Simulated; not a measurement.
**Run report: Gd⁺, atomic calculation**

- system: the Gd⁺ ion in the configuration [Xe] 4f4 5d1 6s2 6p2 (open shells shared over both j by 2j + 1).
- method: Dirac Kohn-Sham, PBE, spin-unpolarised, spherical densities, finite nucleus (the in-house radial solver)

## Input
```
Z 64
configuration [Xe] 4f4 5d1 6s2 6p2
relativity Dirac
functional pbe,pbe
spin unpolarised
j_filling average
nucleus finite rms 5.1569 fm
c 137.035999084
```

Energies in input and log are in hartree, lengths in bohr (the nuclear radius in fm).

Launched within a batch (the task file carries these settings):
```bash
python <driver script> task.json out
```

## Log
```
1s1/2   1   2.0000       -1840.57105757
2s1/2   1   2.0000        -305.15492163
2p1/2   1   2.0000        -289.83942541
2p3/2   1   4.0000        -264.27760179
3s1/2   1   2.0000         -69.07113487
3p1/2   1   2.0000         -62.43274398
3p3/2   1   4.0000         -57.19149667
3d3/2   1   4.0000         -45.71970059
3d5/2   1   6.0000         -44.57916366
4s1/2   1   2.0000         -15.22015139
4p1/2   1   2.0000         -12.62447286
4p3/2   1   4.0000         -11.43162244
4d3/2   1   4.0000          -7.14193788
4d5/2   1   6.0000          -6.92199844
4f5/2   1   1.7143          -1.80408602
4f7/2   1   2.2857          -1.76966431
5s1/2   1   2.0000          -2.85684257
5p1/2   1   2.0000          -2.06481398
5p3/2   1   4.0000          -1.85795661
5d3/2   1   0.4000          -0.75117747
5d5/2   1   0.6000          -0.72652396
6s1/2   1   2.0000          -0.54084988
6p1/2   1   0.6667          -0.36292899
6p3/2   1   1.3333          -0.33488034
Etot -11276.57366369319
Ekin 12296.516889920356
Encl -27609.153435928038
Eh 4283.788652124014
Exc -247.72576980952448
err 7.026502525765688e-09
it 13
```

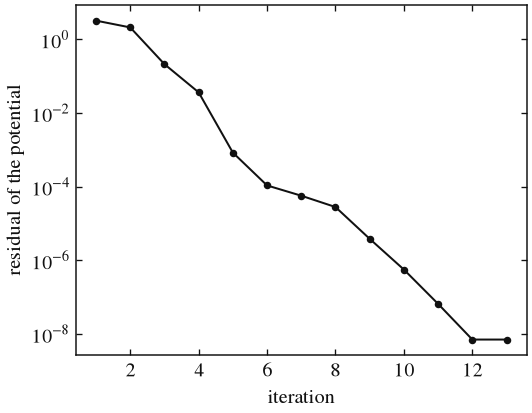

*Convergence: residual of the potential against the iteration.*

The residual falls almost steadily, with no more than small rises or pauses. It goes from 3.2 to 7.0×10⁻⁹ in 13 steps.

## Orbitals

```
orbital  occupation  energy (eV)  ⟨r⟩ (bohr)  outer maximum (bohr)
     1s           2     −50084.5     0.02191                0.0139
     2s           2      −8303.7     0.09277                0.0792
  2p1/2           2      −7886.9     0.07747                0.0598
  2p3/2           4      −7191.4     0.08432                0.0656
     3s           2      −1879.5      0.2440                 0.225
  3p1/2           2      −1698.9      0.2337                 0.212
  3p3/2           4      −1556.3      0.2467                 0.224
  3d3/2           4      −1244.1      0.2189                 0.178
  3d5/2           6      −1213.1      0.2229                 0.182
     4s           2     −414.161      0.5491                 0.515
  4p1/2           2     −343.529      0.5599                 0.519
  4p3/2           4     −311.070      0.5881                 0.544
  4d3/2           4     −194.342      0.6180                 0.550
  4d5/2           6     −188.357      0.6276                 0.558
     5s           2      −77.739       1.250                  1.15
  5p1/2           2      −56.186       1.361                  1.23
  5p3/2           4      −50.558       1.433                  1.29
  4f5/2       1.714      −49.092      0.7350                 0.542
  4f7/2       2.286      −48.155      0.7411                 0.546
  5d3/2         0.4      −20.441       1.865                  1.57
  5d5/2         0.6      −19.770       1.898                  1.60
     6s           2      −14.717       3.011                  2.73
  6p1/2       0.667       −9.876       3.524                  3.15
  6p3/2       1.333       −9.113       3.700                  3.31
```

## Slater integrals of the outer shells (hartree)

| integral | value |
| --- | --- |
| F0(6p3/2,6p3/2) | 0.2433 |
| F2(6p3/2,6p3/2) | 0.1338 |
| F0(6p3/2,6p1/2) | 0.2491 |
| F2(6p3/2,6p1/2) | 0.1366 |
| G0(6p3/2,6p1/2) | 0.2465 |
| G2(6p3/2,6p1/2) | 0.1358 |
| F0(6p3/2,6s1/2) | 0.2655 |
| G1(6p3/2,6s1/2) | 0.1664 |

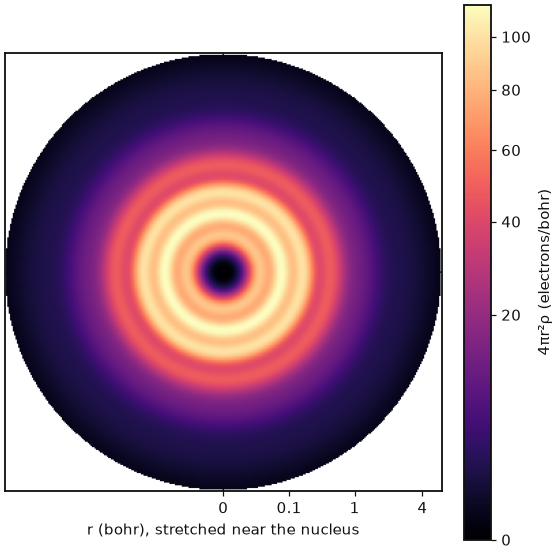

*The radial density 4πr²ρ as a disc about the nucleus, with the radius drawn as r to the power 0.3.*

There are 4 maxima, at r = 0.0153, 0.0677, 0.187 and 0.508 bohr, parted by minima at 0.0295, 0.123 and 0.369 bohr, inside which lie 2.0, 11.2 and 29.2 electrons. The configuration has 6 principal shells, so not every shell has a maximum of its own.

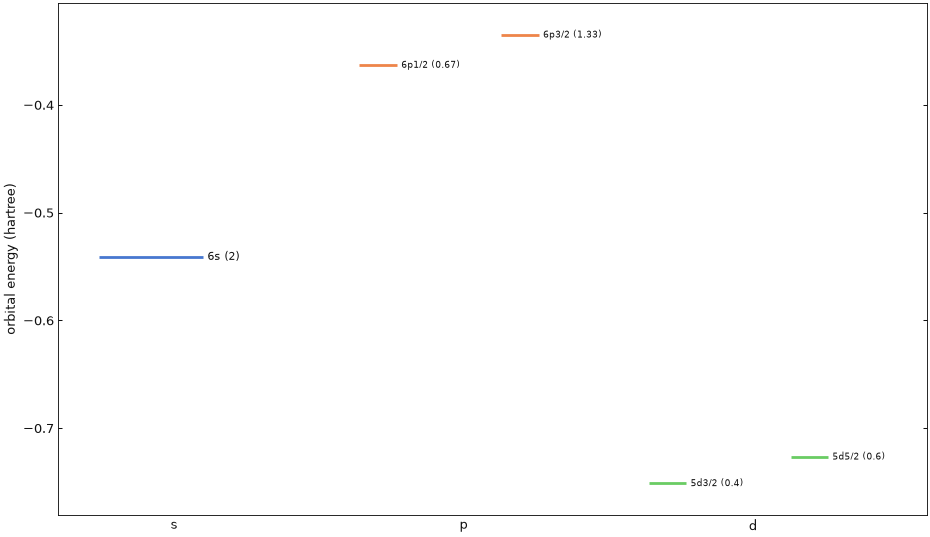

*The outer levels are drawn (occupations in brackets, the lower j at the left of each column).*

The highest occupied level is 6p3/2 at −0.335 hartree. From the top down the occupied levels run 6p3/2 (−0.335 hartree), 6p1/2 (−0.363 hartree), 6s (−0.541 hartree), 5d5/2 (−0.727 hartree), 5d3/2 (−0.751 hartree). Spin-orbit splittings: 6p 0.0280 hartree, 5d 0.0247 hartree. The open 4f and 5d shells lie under a filled one.

## Summary

```tsv
quantity	value
outcome	converged
total energy	−11276.5737 hartree
kinetic energy	12296.5169 hartree
electron–nucleus energy	−27609.1534 hartree
Hartree energy	4283.7887 hartree
exchange–correlation energy	−247.725770 hartree
radius at density 0.001 e/bohr³	5.14 bohr
SCF iterations	13
hardware	1 thread of Arm Neoverse V2, 23 GiB of memory available, shared host
```

The run behind this took 0.15 s of wall time on one thread of Arm Neoverse V2. The machine was shared with other jobs.
